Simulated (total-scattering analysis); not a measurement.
# Liquid InP: partial g(r) and coordination numbers

The sample is liquid InP at 1800 K, 600 atoms in a periodic box. The method: classical molecular dynamics, Vashishta potential (Branicio, Rino, Gan and Tsuzuki, J. Phys.: Condens. Matter 21, 095002 (2009)). The density is 4.60 g/cm³, the mean pressure 2.1 GPa at fixed volume. All curves are averages over 8.4 ps. How it was made: 600 atoms placed at random at 4.6 g/cm³, melted at 2500 K for 8 ps, cooled at 50 K/ps. Whether it lies above its melting point isn't tested.

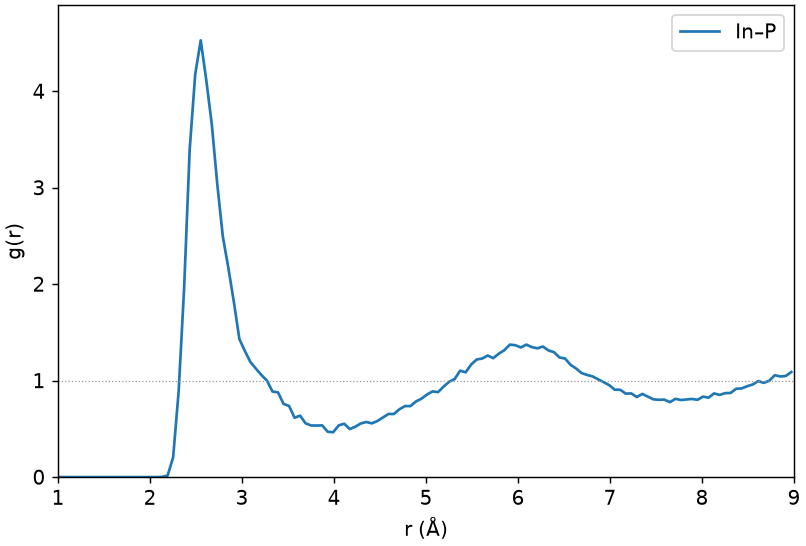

The In–P curve has its first peak at 2.56 Å and its first minimum at 3.96 Å. Counting up to there gives 5.48 P atoms around each In. g(r) doesn't fall to zero there (it stays at 0.50), so the count depends somewhat on where the shell is taken to end. In–In and P–P are left out.

Unless a measurement is named, the values are calculated.

Run time: 93 s on 1 thread of Intel Xeon Platinum 8488C (Sapphire Rapids), shared host (LAMMPS, dynamics of 76142 steps in all, InP, 600 atoms).
